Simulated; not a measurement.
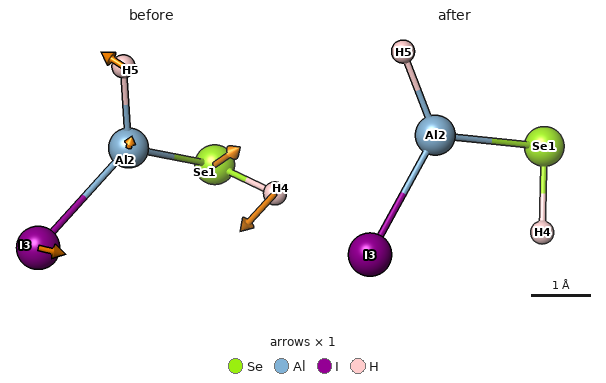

The structure of AlH₂SeI before (left) and after (right) a relaxation, at one scale. The orange arrows give the displacements, at their true length.

The picture is a ball-and-stick view, seen at a tilt.

The run was meant to prepare an end point of a later path (hydrogen shift) calculation, from a guessed geometry; whether the relaxed structure still is that end point isn't judged here.

These are results of UKS PBE0-D4/def2-SVP, not measurements. Set-up: collinear spin; force threshold 0.02 eV/Å; at most 50 steps.

Q: Describe what moved and what it gained.

A: After 11 geometry steps the energy has fallen by 8.10 kcal/mol. Largest force component: 0.71 eV/Å at the start, 0.0045 eV/Å at the end. The largest move after the best rigid fit is that of H4, 0.97 Å. Largest moves by element: H 0.97 Å, Se 0.74 Å, I 0.51 Å, Al 0.24 Å. Among the contacts that change: Al2–H5 1.526 → 1.576 Å, Al2–I3 2.516 → 2.472 Å, Se1–H4 1.448 → 1.472 Å, Se1–Al2 2.302 → 2.306 Å. Bond angles that change, for instance: Se1–Al2–I3 128.0° → 119.7°, I3–Al2–H5 114.9° → 120.6°, Se1–Al2–H5 117.2° → 119.7°. Among other motions, groups turn about Se1–Al2 by about 85°.

Timing: the PBE0-D4/def2-SVP relaxation behind this (5 atoms in its input) needed 52 s of wall time on 2 threads of Arm Neoverse V1, with a peak memory of 0.29 GiB. The command was `dft run input.yaml --threads 2 --pin off --max-ram 3072MiB --backend cpu --events-out ev --progress --plain --runs-dir out`. The host was shared with other jobs. The program was a development build.
